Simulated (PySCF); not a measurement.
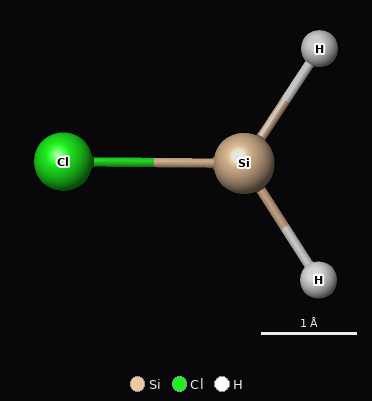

Figure 1. The input geometry (ball-and-stick view, seen at a tilt).

**Run report: SiH$_{2}$Cl (charge +1), geometry relaxation**

System: SiH$_{2}$Cl, charge +1, SMILES [SiH2]=[Cl+].
Method: PBE0-D3(BJ)/def2-SVP geometry optimisation, gas phase (PySCF 2.14.0).

## Input
```
{"job": {"xc": "PBE0", "basis": "def2-SVP", "d3": "d3bj", "grid": 1, "kind": "geom"}, "charge": 1, "multiplicity": 1}
Si     0.063719     0.272545     0.247162
Cl     1.948050     0.012705    -0.046635
H     -0.729450     1.244950    -0.493738
H     -0.704584    -0.482092     1.229218
```

The first line tells a small driver script what to run in PySCF; the rest is the geometry in Å.

Launched with:
```bash
OMP_NUM_THREADS=1 python <driver script> task.json out
```

## What the program printed
```
step   0  E = -750.07405271  max force = 0.024943
step   1  E = -750.07671849  max force = 0.009696
step   2  E = -750.07719188  max force = 0.000908
step   3  E = -750.07719461  max force = 0.000055
optimisation converged
```

## Trajectory as extended XYZ (Å, eV, eV/Å), 4 frames, from step=0 to step=3
```
4
Properties=species:S:1:pos:R:3:forces:R:3 step=0 energy=-20410.55459
Si    0.0637    0.2726    0.2472   -1.2826   0.1823   0.1935
Cl    1.9481    0.0127   -0.0466    1.0166  -0.1437  -0.1503
H    -0.7295    1.2450   -0.4937    0.1229   0.3949  -0.4339
H    -0.7046   -0.4821    1.2292    0.1431  -0.4336   0.3906
4
Properties=species:S:1:pos:R:3:forces:R:3 step=1 energy=-20410.62713
Si   -0.0320    0.2870    0.2610    0.4986  -0.0775  -0.0759
Cl    1.9027    0.0220   -0.0302   -0.1564   0.0262   0.0248
H    -0.6640    1.3140   -0.5884   -0.1682  -0.0171   0.0678
H    -0.6352   -0.5741    1.2956   -0.1740   0.0684  -0.0167
4
Properties=species:S:1:pos:R:3:forces:R:3 step=2 energy=-20410.64001
Si   -0.0023    0.2824    0.2557    0.0467  -0.0060  -0.0116
Cl    1.9262    0.0214   -0.0306   -0.0418   0.0061   0.0095
H    -0.6860    1.2990   -0.5691   -0.0020  -0.0107   0.0115
H    -0.6625   -0.5527    1.2792   -0.0029   0.0106  -0.0095
4
Properties=species:S:1:pos:R:3:forces:R:3 step=3 energy=-20410.64009
Si   -0.0006    0.2822    0.2549   -0.0029  -0.0021  -0.0016
Cl    1.9272    0.0232   -0.0256    0.0021   0.0013   0.0015
H    -0.6864    1.2965   -0.5698    0.0013   0.0005  -0.0003
H    -0.6650   -0.5518    1.2758   -0.0005   0.0003   0.0004
```

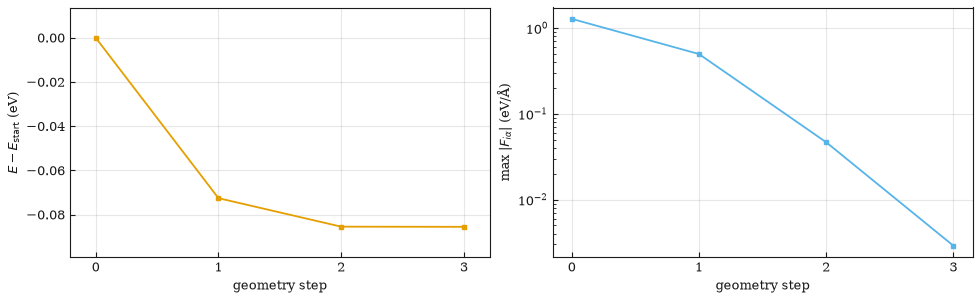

Figure 2. Progress of the relaxation, step by step (steps are counted from 0).

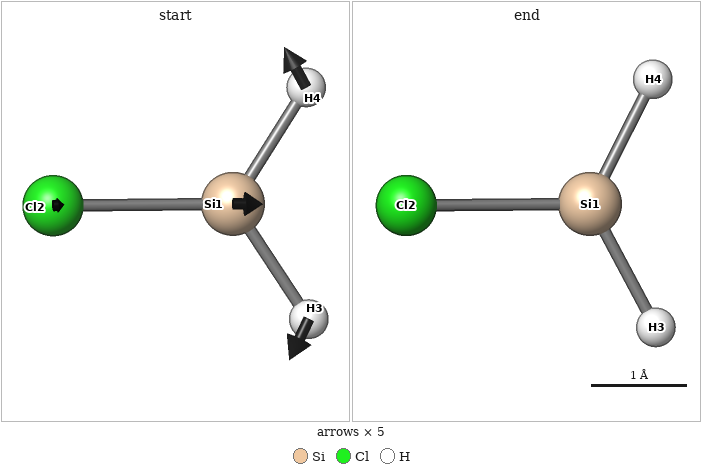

Figure 3. Before (left) and after (right) the relaxation, at one scale (ball-and-stick view, seen at a tilt). The black arrows give the displacements, magnified 5 times. The largest move after the best rigid fit is that of H4, 0.097 Å. By element the largest moves are H 0.097 Å, Si 0.065 Å, Cl 0.024 Å. Among the contacts that change: Si1–Cl2 1.925 → 1.965 Å, Si1–H3 1.457 → 1.476 Å. Among the angles that change: H3–Si1–H4 113.7° → 124.4°, Cl2–Si1–H3 123.0° → 117.8°. The energy falls by 0.085 eV in 3 geometry steps. Largest force component: 1.3 eV/Å at the start, 0.0029 eV/Å at the end. (Atoms are counted from 1 in the order of the input.)

## Results in brief

- outcome: converged
- total energy: −750.077195 hartree
- point group: C2v
- hardware: 1 CPU thread, shared host
- wall time: 2 s
- peak memory: 0.38 GiB

Hardware used: one thread of Intel Xeon at 2.8 GHz. The machine was shared with other jobs.
